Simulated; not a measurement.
# C$_{2}$H$_{5}$InO: what the fields show

Input

```
crystal:
  periodic: [false, false, false]
  atoms:
    - {symbol: C, position_ang: [0.059739, 1.148229, -0.620978]}
    - {symbol: C, position_ang: [0.621071, -0.001125, -1.012050]}
    - {symbol: In, position_ang: [-0.593921, -1.938070, -1.000194]}
    - {symbol: O, position_ang: [-0.317766, -1.228149, 1.509125]}
    - {symbol: H, position_ang: [0.560917, 2.116760, -0.660611]}
    - {symbol: H, position_ang: [-0.969987, 1.196356, -0.255244]}
    - {symbol: H, position_ang: [1.646039, 0.083746, -1.385168]}
    - {symbol: H, position_ang: [-0.980867, -1.042865, 2.178728]}
    - {symbol: H, position_ang: [0.063274, -0.381182, 1.229191]}
basis:
  gaussian: {orbitals: def2-TZVPP}
hamiltonian: {xc: pbe0, dispersion: d4}
output: {orbitals: {seedname: orbitals}}
```

Command:

```sh
dft run in.yaml --threads 2 --pin off --events-out ev --progress --plain --max-ram 4352MiB
```

Geometry: PBE0-D4/def2-TZVP; core potentials replace the inner electrons of In.

These are results of RKS PBE0-D4/def2-TZVPP, not measurements.

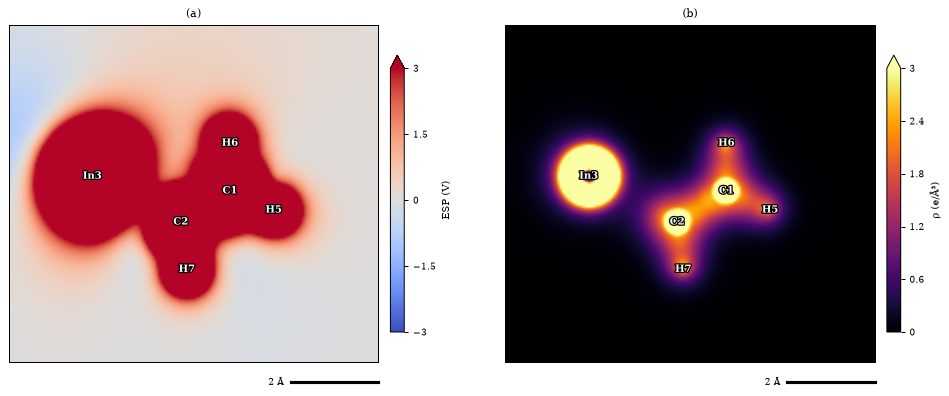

Figure 1. (a) electrostatic potential; (b) electron density on the plane of atoms In3, C2 and H7.

### What does the map show?

Atoms in the plane: C, In and H. C–C (1.34 Å): ρ at the midpoint is about 2.3 e/Å³. C–In (2.29 Å): ρ at the midpoint is about 0.53 e/Å³. C–H (1.09 Å): the density is about 2 e/Å³ at the midpoint. In this plane, outside the dense part of the molecule, the potential is most negative (−0.8 V) near O4, which lies off the plane.

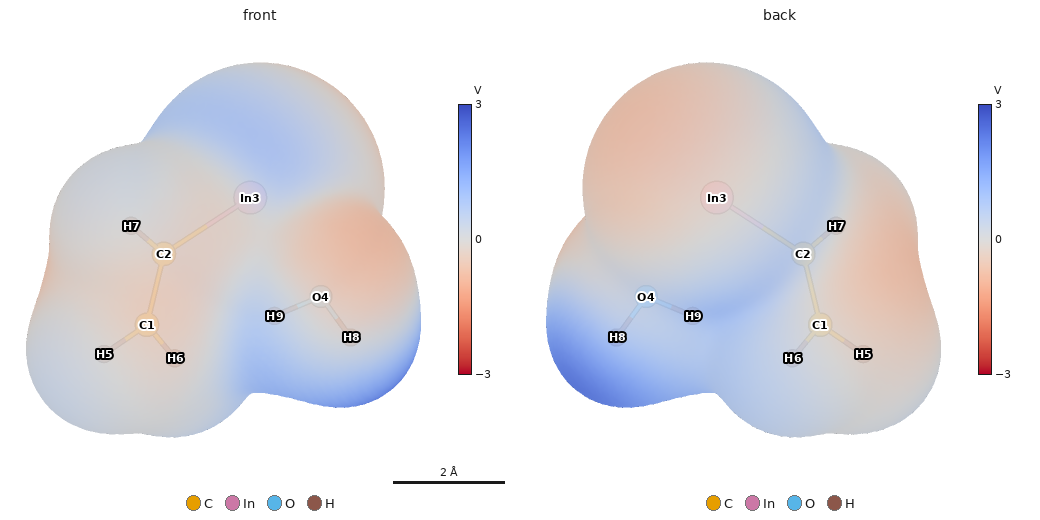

Figure 2. The electrostatic potential painted on the density surface at 0.001 e/bohr³, seen from the front and from behind; the colour scale runs from red (negative) to blue (positive).

### Where is the surface potential most negative and most positive?

The most negative region (about −0.8 V) lies over O4, the most positive (about +2.2 V) over H8.

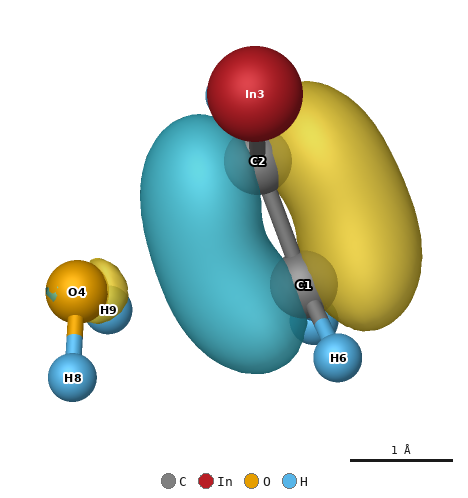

Figure 3. The HOMO−1 at ±0.2 Å⁻³ᐟ² (yellow and cyan are the two phases), seen at an oblique angle.

### Describe this orbital and give its energy.

Its weight (Hirshfeld) is mainly on C1 (about 45 %) and C2 (about 40 %); π-bonding across C1–C2. Its energy is −7.53 eV.

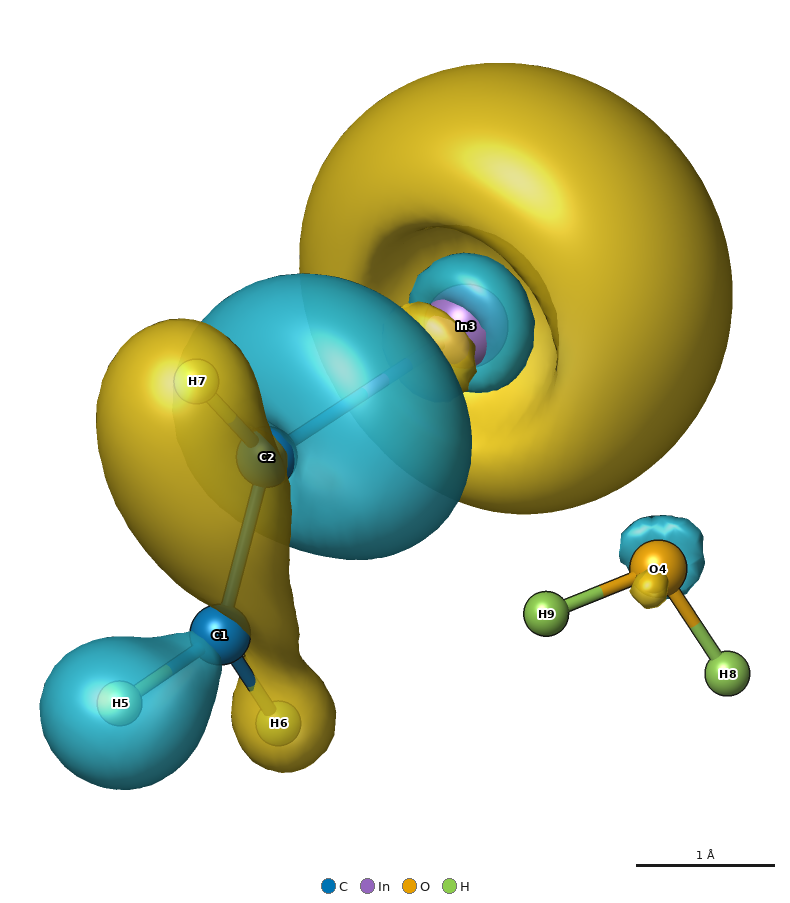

Figure 4. The HOMO at ±0.1 Å⁻³ᐟ² (yellow and cyan are the two phases), seen at a tilt.

### Describe this orbital and give its energy.

Its weight (Hirshfeld) is mainly on In3 (about 60 %) and C2 (about 25 %). Its energy is −5.38 eV.

Cost: the PBE0-D4/def2-TZVPP single point behind this (9 atoms in its input) took 3.8 s of wall time on 2 threads of Arm Neoverse V1. The host was shared, and the program was a development build.
